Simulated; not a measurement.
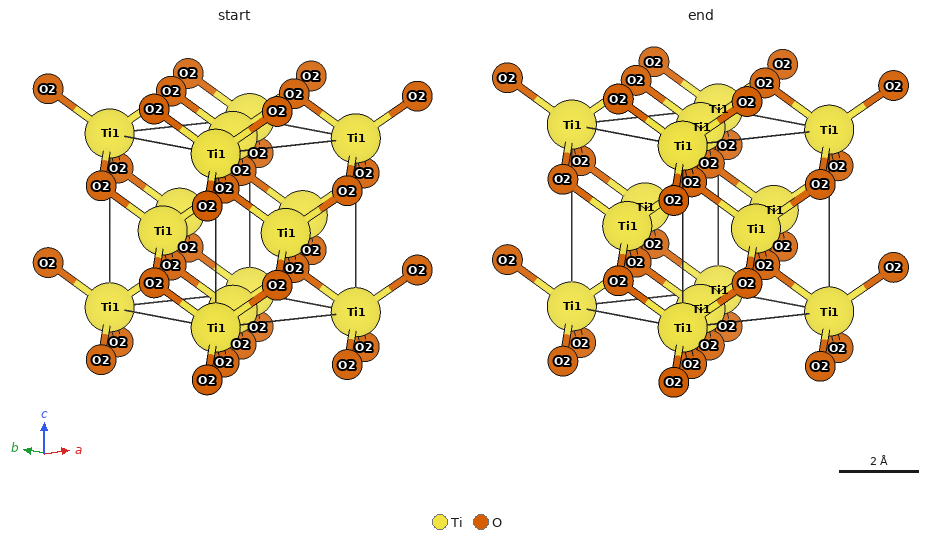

The structure of solid TiO (built on the zinc blende type) (coarse preliminary run) before (left) and after (right) a relaxation, at one scale.

The picture is a ball-and-stick view of the conventional cell (4 times the calculation's cell), seen from a free direction. Lengths and directions refer to the drawn axes.

Method: DFT r2SCAN+U, scalar-relativistic, plane waves, PAW.

Input file:
```yaml
crystal:
  lattice:
    - [0.0, 2.2315829953, 2.2315829953]
    - [2.2315829953, 0.0, 2.2315829953]
    - [2.2315829953, 2.2315829953, 0.0]
  atoms:
    - { symbol: Ti, position: [0.0, 0.0, 0.0] }
    - { symbol: O, position: [0.25, 0.25, 0.25] }
basis:
  ecutwfc: 500
kpoints:
  mp_grid: { grid: [8, 8, 8] }
hamiltonian:
  xc: r2scan
  hubbard: { sites: [{ species: Ti, l: d, u_eff: 4.0 }] }
scf:
  occupations: { method: gaussian, width: 0.1 }
output:
  forces: true
  stress: true
  eigenvalues: true
relax:
  adjacent_minimum: "off"
  f_tol: 0.05
  max_steps: 80
  cell: { stress_tol: 0.5 }
```

Command:
```bash
dft run input.yaml --threads 1 --pin off --max-ram 2560MiB --backend cpu --events-out ev --progress --plain --runs-dir out
```

### Describe what moved and what it gained.

The energy falls by 134 meV per atom in 3 accepted moves (4 points after the start). All forces vanish by symmetry, so only the cell relaxes. Pressure: 29.98 GPa at the start and 0.00 GPa at the end. The SCF was repeated once at an unchanged geometry on a basis and grid sized afresh for the cell, which shifted the energy by 1.1 meV per atom at most. No atom moves by more than 0.005 Å relative to the cell. Cell: a = b = c 4.463 → 4.668 Å (+4.6 %). Volume +14.4 %. Near-neighbour distances that change, for instance: Ti1–Ti1 3.156 → 3.301 Å, Ti1–O2 1.933 → 2.022 Å. The space group stays F-43m (No. 216).

The r2SCAN+U cell relaxation behind this (2 atoms in its input) took 5.9 s on one thread of AMD EPYC 9R45 (Zen 5), with a peak memory of 0.43 GiB. The host was shared, so the time is rough. The program was a development build.
